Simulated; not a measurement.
**LuBrCl: geometry relaxation (part 1 of 3)**

LuBrCl (slab, 3 atoms in the cell), computed with DFT PBE+D3(BJ), scalar-relativistic, plane waves, PAW, spin-polarised.

Figures and captions count atoms from 1; the log counts them from 0 in places.

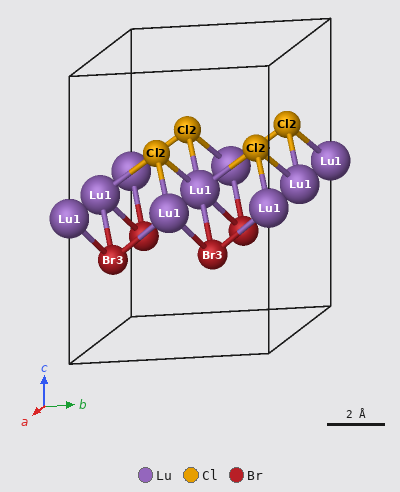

Fig. 1: The structure as given in the input (ball-and-stick view of the 2 × 2 repeat of the cell, with the vacuum cut short, seen slightly off an axis; atoms are numbered from 1 in the order of the input). Near neighbours in the crystal (not all of them lie inside the picture): Lu has 3 Br at 2.81 Å and 3 Cl at 2.69 Å; Cl has 3 Lu at 2.69 Å; Br has 3 Lu at 2.81 Å.

### Input
```yaml
crystal:
  lattice:
    - [3.6288747639, 0.0, 0.0]
    - [-1.8144373819, 3.1426977327, 0.0]
    - [0.0, 0.0, 32.0]
  atoms:
    - { symbol: Lu, position: [0.0, 0.0, 0.5019397741], spin: 0.17 }
    - { symbol: Cl, position: [0.3333333333, 0.6666666667, 0.5544488386] }
    - { symbol: Br, position: [0.6666666667, 0.3333333333, 0.4436113873] }
  periodic: [true, true, false]
basis:
  ecutwfc: 420
kpoints:
  mp_grid: { grid: [15, 15, 1] }
hamiltonian:
  xc: pbe
  dispersion: d3bj
scf:
  occupations: { method: gaussian, width: 0.1 }
  lower_state_search: "off"
output:
  forces: true
  stress: true
  eigenvalues: true
  populations: true
  write_density: true
  write_potential: true
  elf: true
  volumetric_format: npy
magnetization:
  spin_polarized: true
relax:
  adjacent_minimum: "off"
  f_tol: 0.005
  max_steps: 80
  cell: { stress_2d_tol: 0.02 }
```

Run on 4 threads of AMD EPYC (Zen 4), 16 GiB of memory available, shared host.

Run as:
```bash
dft run input.yaml --threads 4 --pin off --max-ram 10240MiB --backend cpu --events-out ev --progress --plain --runs-dir out
```

### Log
```
Lu: projections on atomic orbitals take those of the free atom [Kr 4d10] 4f14 5s2 5p6 5d1 6s2, of charge +0.00 (hamiltonian.pseudopotentials.projection_atoms); the dataset's partial waves leave at most 5.1e-5 of an orbital's norm unspanned inside its sphere
Engine: dft, x86_64-unknown-linux-gnu
Pseudopotentials: kind: paw
Pseudopotential: Lu, paw, valence charge 25, recommended cutoff 420 eV (normal), Lu.paw
Pseudopotential: Cl, paw, valence charge 7, recommended cutoff 420 eV (normal), Cl.paw
Pseudopotential: Br, paw, valence charge 7, recommended cutoff 420 eV (normal), Br.paw
Functional definition: PBE
  parameter kappa = 0.804
  parameter beta = 0.06672455060314922
  exchange = pbe_x(kappa = kappa, mu = beta*pi^2/3)
  correlation = pbe_c(beta = beta)
Crystal: 3 atoms, lattice volume = 364.943 Å³
Basis set: ecut = 420 eV, 7031 PW (Γ), exchange–correlation on 50×50×432 points (8 copies of the dense FFT grid, shifted against one another)
Bands: 24, of which v1, the nominal top of the filled ones, is band 20 counted from 1 (19 counted from 0)
Symmetry: 6 space group operations
Space group: P3m1 (ITA 156), of the structure as read, at distance tolerance 7.1e-5 Å
Magnetic group: BNS 156.49 (UNI 1279), of the structure as read, at distance tolerance 7.1e-5 Å
k-points: 27 of 225 (time reversal used)
Non-local potential: Lu, projectors of the file, l = 0: 3, l = 1: 2, l = 2: 2, l = 3: 3
Non-local potential: Cl, projectors of the file, l = 0: 2, l = 1: 2, l = 2: 2
Non-local potential: Br, projectors of the file, l = 0: 2, l = 1: 2, l = 2: 2
PAW form: soft (Blöchl's): semilocal exchange-correlation on the pseudo side does not see the compensation charge
PAW one-centre angular grid: Lu, 590 points (default); XC on 64 Gauss nodes
PAW one-centre angular grid: Cl, 110 points (default); XC on 64 Gauss nodes
PAW one-centre angular grid: Br, 110 points (default); XC on 64 Gauss nodes
Initial density: superposition of atomic densities (neutral atoms: chi_scale 0, normalization atom)
Starting moments: Σ|m| = 0.17 μB on 1 of 3 sites
Initial wavefunctions: pseudopotential atomic-orbital guess
Functional: x = pbe(κ = 0.804, μ = 0.2195149727645171), c = pbe(β = 0.06672455060314922)
iter 1 solved again at ethr=1.59e-3 eV; its pass at ethr=3.10e-3 eV (dr2=6.20e-1 eV) is discarded
SCF iter   1: F=—  HF=-18600.691078 eV  |F-HF|=—  |Δ(HF+E_count)|=         —  Δρ=6.22e-3 (↑6.22e-3 ↓5.26e-3)  dr2=6.27e-1  dr2_m=3.19e-2  M=0.026 μB ∫|m|=0.028 μB  β_m=0.30  ethr=1.59e-3  ⟨swp⟩=1.0  Hψ=12182  notcnv=0
preconditioner: auto → LDOS  [metal: Δε(μ)=0.027 eV  Ē_g=9.736 eV  σ=0.100 eV  W_gap=0.15  n_scr=18 (ndim 8)  ℏωp=10.8 eV  f_vac=0.773  D(μ)=1.97/eV (n_scr^D=10)]
spin=Collinear: LDOS preconditioning applied to the charge; magnetization (m = ρ↑ − ρ↓) channel mixes plain (no charge-response kernel on spin).
SCF iter   2: F=—  HF=-18600.574329 eV  |F-HF|=—  |Δ(HF+E_count)|=   1.17e-1  Δρ=3.99e-3 (↑3.99e-3 ↓3.55e-3)  dr2=2.21e-1  dr2_m=1.60e-2  M=0.024 μB ∫|m|=0.025 μB  β_m=0.30  ethr=1.59e-3  ⟨swp⟩=3.2  Hψ=2286  notcnv=0
SCF iter   3: F=—  HF=-18600.524340 eV  |F-HF|=—  |Δ(HF+E_count)|=   5.00e-2  Δρ=2.15e-3 (↑2.15e-3 ↓1.96e-3)  dr2=3.18e-2  dr2_m=8.01e-3  M=0.022 μB ∫|m|=0.024 μB  β_m=0.30  ethr=5.67e-4  ⟨swp⟩=3.2  Hψ=3254  notcnv=0  defer=4
SCF iter   4: F=—  HF=-18600.526216 eV  |F-HF|=—  |Δ(HF+E_count)|=   1.88e-3  Δρ=1.41e-3 (↑9.81e-4 ↓1.41e-3)  dr2=4.35e-3  dr2_m=4.05e-3  M=0.021 μB ∫|m|=0.021 μB  β_m=0.30  ethr=8.15e-5  ⟨swp⟩=2.4  Hψ=2916  notcnv=0  defer=4
SCF iter   5: F=—  HF=-18600.526643 eV  |F-HF|=—  |Δ(HF+E_count)|=   4.26e-4  Δρ=8.86e-4 (↑7.76e-4 ↓8.86e-4)  dr2=1.54e-3  dr2_m=2.04e-3  M=0.019 μB ∫|m|=0.020 μB  β_m=0.30  ethr=1.11e-5  ⟨swp⟩=2.9  Hψ=2907  notcnv=0  defer=4
SCF iter   6: F=—  HF=-18600.527064 eV  |F-HF|=—  |Δ(HF+E_count)|=   4.22e-4  Δρ=5.90e-4 (↑5.90e-4 ↓5.40e-4)  dr2=4.61e-4  dr2_m=1.03e-3  M=0.018 μB ∫|m|=0.019 μB  β_m=0.30  ethr=3.94e-6  ⟨swp⟩=2.7  Hψ=2295  notcnv=0  defer=4
SCF iter   7: F=—  HF=-18600.527073 eV  |F-HF|=—  |Δ(HF+E_count)|=   9.06e-6  Δρ=4.23e-4 (↑4.23e-4 ↓3.70e-4)  dr2=1.42e-4  dr2_m=5.15e-4  M=0.017 μB ∫|m|=0.018 μB  β_m=0.30  ethr=1.18e-6  ⟨swp⟩=2.7  Hψ=2220  notcnv=0  defer=4
Mixer restart at iter 7: flushing history
spin-set hold released at iteration 7 (site moments contracting): the magnetisation degrees of freedom join the quasi-Newton model from the next iteration; the mixer history was flushed
SCF iter   8: F=—  HF=-18600.527113 eV  |F-HF|=—  |Δ(HF+E_count)|=   3.95e-5  Δρ=2.99e-4 (↑2.99e-4 ↓2.63e-4)  dr2=9.51e-5  dr2_m=2.59e-4  M=0.016 μB ∫|m|=0.017 μB  β_m=0.65  ethr=3.65e-7  ⟨swp⟩=1.2  Hψ=1383  notcnv=0  defer=4
SCF iter   9: F=—  HF=-18600.527275 eV  |F-HF|=—  |Δ(HF+E_count)|=   1.62e-4  Δρ=1.99e-5 (↑1.99e-5 ↓1.83e-5)  dr2=1.00e-5  dr2_m=5.21e-7  M=0.012 μB ∫|m|=0.013 μB  β_m=0.82  ethr=2.44e-7  ⟨swp⟩=2.4  Hψ=2189  notcnv=0  defer=4
SCF iter  10: F=—  HF=-18600.527282 eV  |F-HF|=—  |Δ(HF+E_count)|=   7.17e-6  Δρ=1.75e-5 (↑1.56e-5 ↓1.75e-5)  dr2=6.58e-6  dr2_m=2.96e-7  M=0.010 μB ∫|m|=0.011 μB  β_m=0.82  ethr=2.57e-8  ⟨swp⟩=3.0  Hψ=3079  notcnv=0  defer=5
SCF iter  11: F=—  HF=-18600.527281 eV  |F-HF|=—  |Δ(HF+E_count)|=   6.77e-7  Δρ=1.16e-5 (↑1.16e-5 ↓9.36e-6)  dr2=2.44e-6  dr2_m=2.47e-7  M=0.009 μB ∫|m|=0.010 μB  β_m=0.79  ethr=1.69e-8  ⟨swp⟩=2.2  Hψ=2468  notcnv=0  defer=5
SCF iter  12: F=—  HF=-18600.527282 eV  |F-HF|=—  |Δ(HF+E_count)|=   1.32e-6  Δρ=8.36e-6 (↑8.32e-6 ↓8.36e-6)  dr2=4.42e-7  dr2_m=1.69e-7  M=0.008 μB ∫|m|=0.008 μB  β_m=0.72  ethr=6.25e-9  ⟨swp⟩=3.3  Hψ=2991  notcnv=0  defer=5
SCF iter  13: F=—  HF=-18600.527284 eV  |F-HF|=—  |Δ(HF+E_count)|=   1.32e-6  Δρ=5.77e-6 (↑5.48e-6 ↓5.77e-6)  dr2=1.03e-8  dr2_m=1.04e-7  M=0.006 μB ∫|m|=0.006 μB  β_m=0.86  ethr=2.56e-10  ⟨swp⟩=18.3  Hψ=17992  notcnv=0
iter 14 did not close the SCF: its close was put off for a magnetic moment that had not settled (scf_convergence_deferred on its scf_iter line)
SCF iter  14: F=-18600.527285 eV  HF=-18600.527284 eV  |F-HF|=2.29e-7  |Δ(HF+E_count)|=   6.47e-7  Δρ=4.79e-6 (↑4.63e-6 ↓4.79e-6)  dr2=5.55e-9  dr2_m=7.35e-8  M=0.005 μB ∫|m|=0.005 μB  β_m=0.93  ethr=2.64e-11  ⟨swp⟩=15.5  Hψ=14492  notcnv=0
iter 15 did not close the SCF: its close was put off for a magnetic moment that had not settled (scf_convergence_deferred on its scf_iter line)
SCF iter  15: F=-18600.527286 eV  HF=-18600.527286 eV  |F-HF|=3.33e-9  |Δ(HF+E_count)|=   1.34e-6  Δρ=1.73e-6 (↑1.71e-6 ↓1.73e-6)  dr2=3.07e-8  dr2_m=5.79e-9  M=0.001 μB ∫|m|=0.001 μB  β_m=0.86  ethr=1.42e-11  ⟨swp⟩=12.6  Hψ=16231  notcnv=0
iter 16 did not close the SCF: its close was put off for a magnetic moment that had not settled (scf_convergence_deferred on its scf_iter line)
SCF iter  16: F=-18600.527286 eV  HF=-18600.527286 eV  |F-HF|=8.78e-9  |Δ(HF+E_count)|=   9.85e-8  Δρ=6.86e-7 (↑6.86e-7 ↓6.53e-7)  dr2=5.90e-9  dr2_m=4.38e-10  M=0.000 μB ∫|m|=0.000 μB  β_m=0.85  ethr=1.42e-11  ⟨swp⟩=10.9  Hψ=14147  notcnv=0
iter 17 did not close the SCF: its close was put off for a magnetic moment that had not settled (scf_convergence_deferred on its scf_iter line)
SCF iter  17: F=-18600.527286 eV  HF=-18600.527286 eV  |F-HF|=4.79e-9  |Δ(HF+E_count)|=   1.10e-8  Δρ=3.15e-7 (↑3.15e-7 ↓2.55e-7)  dr2=1.45e-9  dr2_m=4.49e-11  M=0.000 μB ∫|m|=0.000 μB  β_m=0.78  ethr=1.42e-11  ⟨swp⟩=10.4  Hψ=12835  notcnv=0
SCF iter  18: F=-18600.527286 eV  HF=-18600.527286 eV  |F-HF|=8.37e-10  |Δ(HF+E_count)|=   4.91e-9  Δρ=9.61e-8 (↑9.61e-8 ↓6.88e-8)  dr2=3.74e-10  dr2_m=4.48e-12  M=0.000 μB ∫|m|=0.000 μB  ethr=3.73e-12  ⟨swp⟩=10.0  Hψ=12093  notcnv=0
WARN: the starting moments were not kept: the SCF closed with an absolute magnetisation of 3.7e-5 μB, where they sum to 0.17 μB in size (1 site). That is at most 0.1 of that sum. Measured as dr2_m measures the in/out step, that magnetisation stands 1.1e-10 eV from none, at or under the dr2_threshold of 1.0e-7 eV: it is no larger than a step whose dr2_m would equal this threshold. The system may hold no moment; this SCF shows only that its start led to no more than that. To try another start: raise the starting moments (crystal.atoms[].spin, magnetization.per_species, magnetization.initial_magnetization, or on a non-collinear deck that types none of these the spinor_matrix: blocks that start its atoms; where the total moment is fixed, keep their sum and leave initial_magnetization as it is; typed ones take the place of any that the run laid by itself, positive ones on a crystal's lanthanoids without a Hubbard term where scf.initial_density.shell_occupations: [] is typed) or, if the notice of its spin-set hold's release reads "site moments contracting" or "site moments show no strong build", lengthen the hold (scf.mixing.spin_hold: { on: { confirm: 4 } }). Each may lead to a state that holds a moment. A second SCF, from the converged charge density, with the starting moments and any scf.initial_density.shell_occupations laid on it anew, would have followed, and was not run: the deck does not ask for one (magnetization.retry_lost_moments is false, the default). To let it run, set magnetization.retry_lost_moments: true and run the deck again, where that key's refused combinations let it; where memory then withholds it, that run's warning says so.
SCF 1 converged in 18 iterations: F = -18600.527286 eV  dr2 = 3.74e-10
  greatest PAW one-centre occupation: 0.998 electrons in one spin orbital (limit 2), on the Lu atom at site 0 (counted from 0), in its partial waves of l = 0
relax step   1: F+E_penalty+E_count = -18600.52728584 eV  Δ(F+E_penalty+E_count) = +0.000e0 eV  max|allowed force component| = 1.125e-1 eV/Å  Δτ_max = 0.0000 Å  P = -0.046 N/m  Ω = 364.943 Å³  fix = [c, alpha, beta]  reactions: c -0.000 N/m  (18 SCF iters, dr2 threshold 1.00e-7 eV, accepted)
Crystal: 3 atoms, lattice volume = 367.009 Å³
Basis set: ecut = 420 eV, 7067 PW (Γ), exchange–correlation on 50×50×432 points (8 copies of the dense FFT grid, shifted against one another)
Initial density: handed on by an earlier stage of this run
Starting moments: Σ|m| = 0.17 μB on 1 of 3 sites; this step starts from the density that it was given
Initial wavefunctions: those handed on with the density
iter 1 solved again at ethr=1.63e-5 eV; its pass at ethr=3.10e-3 eV (dr2=6.35e-3 eV) is discarded
SCF iter   1: F=—  HF=-18600.531795 eV  |F-HF|=—  |Δ(HF+E_count)|=         —  Δρ=4.03e-4 (↑4.03e-4 ↓3.96e-4)  dr2=6.64e-3  dr2_m=5.08e-7  M=-0.000 μB ∫|m|=0.000 μB  β_m=0.30  ethr=1.63e-5  ⟨swp⟩=3.7  Hψ=10114  notcnv=0
preconditioner: auto → LDOS  [metal: Δε(μ)=0.117 eV  Ē_g=9.795 eV  σ=0.100 eV  W_gap=0.47  n_scr=18 (ndim 8)  ℏωp=10.8 eV  f_vac=0.781  D(μ)=1.79/eV (n_scr^D=8)]
spin=Collinear: LDOS preconditioning applied to the charge; magnetization (m = ρ↑ − ρ↓) channel mixes plain (no charge-response kernel on spin).
SCF iter   2: F=—  HF=-18600.531074 eV  |F-HF|=—  |Δ(HF+E_count)|=   7.21e-4  Δρ=2.82e-4 (↑2.82e-4 ↓2.75e-4)  dr2=3.65e-3  dr2_m=2.57e-7  M=-0.000 μB ∫|m|=0.000 μB  β_m=0.64  ethr=1.63e-5  ⟨swp⟩=1.0  Hψ=1296  notcnv=0
SCF iter   3: F=—  HF=-18600.530388 eV  |F-HF|=—  |Δ(HF+E_count)|=   6.85e-4  Δρ=1.00e-4 (↑1.00e-4 ↓9.99e-5)  dr2=1.15e-4  dr2_m=5.27e-10  M=-0.000 μB ∫|m|=0.000 μB  β_m=0.82  ethr=9.35e-6  ⟨swp⟩=2.2  Hψ=2040  notcnv=0
SCF iter   4: F=—  HF=-18600.530615 eV  |F-HF|=—  |Δ(HF+E_count)|=   2.27e-4  Δρ=9.25e-5 (↑9.25e-5 ↓9.22e-5)  dr2=1.95e-4  dr2_m=4.61e-10  M=-0.000 μB ∫|m|=0.000 μB  β_m=0.82  ethr=2.96e-7  ⟨swp⟩=4.4  Hψ=4101  notcnv=0
SCF iter   5: F=—  HF=-18600.530521 eV  |F-HF|=—  |Δ(HF+E_count)|=   9.46e-5  Δρ=3.82e-5 (↑3.82e-5 ↓3.80e-5)  dr2=7.38e-5  dr2_m=1.47e-10  M=-0.000 μB ∫|m|=0.000 μB  β_m=0.77  ethr=2.96e-7  ⟨swp⟩=2.1  Hψ=2364  notcnv=0
SCF iter   6: F=—  HF=-18600.530506 eV  |F-HF|=—  |Δ(HF+E_count)|=   1.44e-5  Δρ=1.25e-5 (↑1.25e-5 ↓1.24e-5)  dr2=7.58e-6  dr2_m=4.55e-11  M=-0.000 μB ∫|m|=0.000 μB  β_m=0.88  ethr=1.89e-7  ⟨swp⟩=2.1  Hψ=1812  notcnv=0
SCF iter   7: F=-18600.530506 eV  HF=-18600.530506 eV  |F-HF|=4.86e-8  |Δ(HF+E_count)|=   6.56e-7  Δρ=2.50e-6 (↑2.50e-6 ↓2.50e-6)  dr2=1.18e-7  dr2_m=1.68e-11  M=-0.000 μB ∫|m|=0.000 μB  ethr=7.69e-10  ⟨swp⟩=20.8  Hψ=19310  notcnv=0
the search or the solves at the SCF's close seem to have found levels that the self-consistency loop had missed (the run counts 2). By its estimate they hold under 1e-12 electrons; where the run keeps them, the occupations were computed again with them
the starting moments were not kept: the SCF closed with an absolute magnetisation of 3.9e-5 μB, where they sum to 0.17 μB in size (1 site). That is at most 0.1 of that sum. Measured as dr2_m measures the in/out step, that magnetisation stands 1.2e-10 eV from none, at or under the dr2_threshold of 3.0e-7 eV: it is no larger than a step whose dr2_m would equal this threshold.
SCF 2 converged in 7 iterations: F = -18600.530506 eV  dr2 = 1.18e-7
relax step   2: F+E_penalty+E_count = -18600.53050584 eV  Δ(F+E_penalty+E_count) = -3.220e-3 eV  max|allowed force component| = 3.415e-2 eV/Å  Δτ_max = 0.0354 Å  P = +0.276 N/m  Ω = 367.009 Å³  energy of the carried Pulay correction = -6.503e-5 eV  fix = [c, alpha, beta]  reactions: c +0.000 N/m  (7 SCF iters, dr2 threshold 3.00e-7 eV, accepted)
Crystal: 3 atoms, lattice volume = 368.904 Å³
Basis set: ecut = 420 eV, 7127 PW (Γ), exchange–correlation on 50×50×432 points (8 copies of the dense FFT grid, shifted against one another)
iter 1 solved again at ethr=4.49e-7 eV; its pass at ethr=3.10e-3 eV (dr2=1.75e-4 eV) is discarded
SCF iter   1: F=—  HF=-18600.530987 eV  |F-HF|=—  |Δ(HF+E_count)|=         —  Δρ=4.76e-5 (↑4.76e-5 ↓4.53e-5)  dr2=1.23e-4  dr2_m=5.40e-7  M=-0.000 μB ∫|m|=0.000 μB  β_m=0.30  ethr=4.49e-7  ⟨swp⟩=4.2  Hψ=10681  notcnv=0
preconditioner: auto → LDOS  [metal: Δε(μ)=0.118 eV  Ē_g=9.787 eV  σ=0.100 eV  W_gap=0.47  n_scr=18 (ndim 8)  ℏωp=10.8 eV  f_vac=0.782  D(μ)=1.80/eV (n_scr^D=8)]
spin=Collinear: LDOS preconditioning applied to the charge; magnetization (m = ρ↑ − ρ↓) channel mixes plain (no charge-response kernel on spin).
SCF iter   2: F=—  HF=-18600.530968 eV  |F-HF|=—  |Δ(HF+E_count)|=   1.83e-5  Δρ=2.75e-5 (↑2.72e-5 ↓2.75e-5)  dr2=4.99e-5  dr2_m=2.78e-7  M=-0.000 μB ∫|m|=0.000 μB  β_m=0.45  ethr=3.15e-7  ⟨swp⟩=2.1  Hψ=2034  notcnv=0
SCF iter   3: F=—  HF=-18600.531076 eV  |F-HF|=—  |Δ(HF+E_count)|=   1.07e-4  Δρ=1.28e-5 (↑1.28e-5 ↓1.27e-5)  dr2=6.91e-6  dr2_m=3.37e-8  M=-0.000 μB ∫|m|=0.000 μB  β_m=0.41  ethr=1.28e-7  ⟨swp⟩=2.8  Hψ=2166  notcnv=0
SCF iter   4: F=—  HF=-18600.531075 eV  |F-HF|=—  |Δ(HF+E_count)|=   7.72e-7  Δρ=8.75e-6 (↑7.71e-6 ↓8.75e-6)  dr2=2.68e-6  dr2_m=6.27e-9  M=-0.000 μB ∫|m|=0.000 μB  β_m=0.53  ethr=1.77e-8  ⟨swp⟩=3.2  Hψ=2998  notcnv=0
SCF iter   5: F=—  HF=-18600.531075 eV  |F-HF|=—  |Δ(HF+E_count)|=   2.85e-7  Δρ=3.39e-6 (↑3.19e-6 ↓3.39e-6)  dr2=1.48e-7  dr2_m=1.64e-9  M=-0.000 μB ∫|m|=0.000 μB  β_m=0.57  ethr=6.86e-9  ⟨swp⟩=2.9  Hψ=2523  notcnv=0
iter 6 did not close the SCF: its close was put off for a magnetic moment that had not settled (scf_convergence_deferred on its scf_iter line)
SCF iter   6: F=-18600.531076 eV  HF=-18600.531075 eV  |F-HF|=1.15e-7  |Δ(HF+E_count)|=   2.14e-7  Δρ=1.43e-6 (↑1.38e-6 ↓1.43e-6)  dr2=3.92e-8  dr2_m=4.62e-10  M=-0.000 μB ∫|m|=0.000 μB  β_m=0.76  ethr=2.66e-10  ⟨swp⟩=19.2  Hψ=15878  notcnv=0
SCF iter   7: F=-18600.531076 eV  HF=-18600.531076 eV  |F-HF|=6.64e-9  |Δ(HF+E_count)|=   1.28e-7  Δρ=2.27e-7 (↑2.25e-7 ↓2.27e-7)  dr2=1.76e-9  dr2_m=2.89e-11  M=-0.000 μB ∫|m|=0.000 μB  ethr=1.00e-10  ⟨swp⟩=10.7  Hψ=12779  notcnv=0
the starting moments were not kept: the SCF closed with an absolute magnetisation of 5.1e-5 μB, where they sum to 0.17 μB in size (1 site). That is at most 0.1 of that sum. Measured as dr2_m measures the in/out step, that magnetisation stands 2.1e-10 eV from none, at or under the dr2_threshold of 1.0e-7 eV: it is no larger than a step whose dr2_m would equal this threshold.
SCF 3 converged in 7 iterations: F = -18600.531076 eV  dr2 = 1.76e-9
relax step   3: F+E_penalty+E_count = -18600.53107556 eV  Δ(F+E_penalty+E_count) = -5.697e-4 eV  max|allowed force component| = 5.645e-3 eV/Å  Δτ_max = 0.0027 Å  P = +0.093 N/m  Ω = 368.904 Å³  energy of the carried Pulay correction = -1.243e-4 eV  fix = [c, alpha, beta]  reactions: c +0.000 N/m  (7 SCF iters, dr2 threshold 1.04e-7 eV, accepted)
Crystal: 3 atoms, lattice volume = 370.184 Å³
iter 1 solved again at ethr=1.00e-7 eV; its pass at ethr=3.10e-3 eV (dr2=3.90e-5 eV) is discarded
```

Timing: the PBE+D3(BJ) cell relaxation behind this (3 atoms in its input) took 65 s on 4 threads of AMD EPYC 9R14 (Zen 4). The machine was shared with other jobs. The program was a development build.
